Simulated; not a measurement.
Single-point calculation of InHCl (charge +1)

- system: InHCl, charge +1
- method: CAM-B3LYP/def2-TZVPP, RKS, core potentials def2-TZVPP

The geometry was optimised with PBE0/def2-SVP.

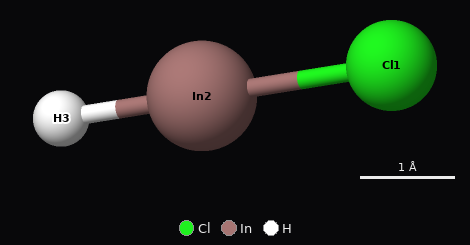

Fig. 1: The input geometry (ball-and-stick view, seen at a tilt; atoms are numbered from 1 in the order of the input). Sticks mark near contacts.

### Input
```yaml
crystal:
  periodic: [false, false, false]
  atoms:
    - {symbol: Cl, position_ang: [-1.704384, 0.746465, -0.858913]}
    - {symbol: In, position_ang: [0.156230, -0.093723, 0.075925]}
    - {symbol: H, position_ang: [1.537254, -0.717442, 0.769788]}
basis:
  gaussian: {orbitals: def2-TZVPP}
total_charge: 1
hamiltonian: {xc: {name: CAM-B3LYP}}
```

Launched with:
```bash
dft run input.yaml --threads 1 --pin off --max-ram 3480MiB --events-out events.jsonl --progress --plain --runs-dir runs
```

### What the program printed
```
Functional definition: CAM-B3LYP
  name "CAM-B3LYP"
  parameter alpha = 0.19
  parameter beta = 0.46
  parameter omega = 0.33/bohr
  parameter ac = 0.81
  exchange = (1 - alpha - beta)*b88_x + beta*b88_x_sr(omega) + alpha*exact_x + beta*exact_x_lr(omega)
  correlation = (1 - ac)*vwn5_c + ac*lyp_c
837 factors; their error is unknown
185 factors; integrals over basis functions are off by at most 4.8e-5 eV
mean field evaluation 1: about -17701.0393 eV, gradient 4.3e1 eV
mean field evaluation 2: about -17694.9092 eV, gradient 6.6e1 eV
mean field evaluation 4: about -17705.9180 eV, gradient 2.1e0 eV
mean field evaluation 8: about -17705.9810 eV, gradient 3.5e-2 eV
mean field evaluation 16: about -17705.9810 eV, gradient 1.1e-5 eV
mean field -17705.98104272 eV, -650.6828017749 hartree, gradient 1.1e-5 eV, S^2 0.000000; 0 other end points of the search recorded, 0 dependent functions left out
reference -17705.98114266 eV, -650.6828054477 hartree; 19, 19 occupied and 87, 87 virtual orbitals, 837 factors
Total energy: -17705.98114266 eV, -650.6828054477 hartree
```

### Key numbers

| quantity | value |
| --- | --- |
| outcome | converged |
| total energy | −650.682805 hartree |
| basis functions | 106 |
| SCF solution under orbital rotations | stable |
| hardware | 1 thread of Arm Neoverse V2, 24 GiB of memory available, shared host |
| wall time | 2.1 s |
| peak memory | 0.18 GiB |
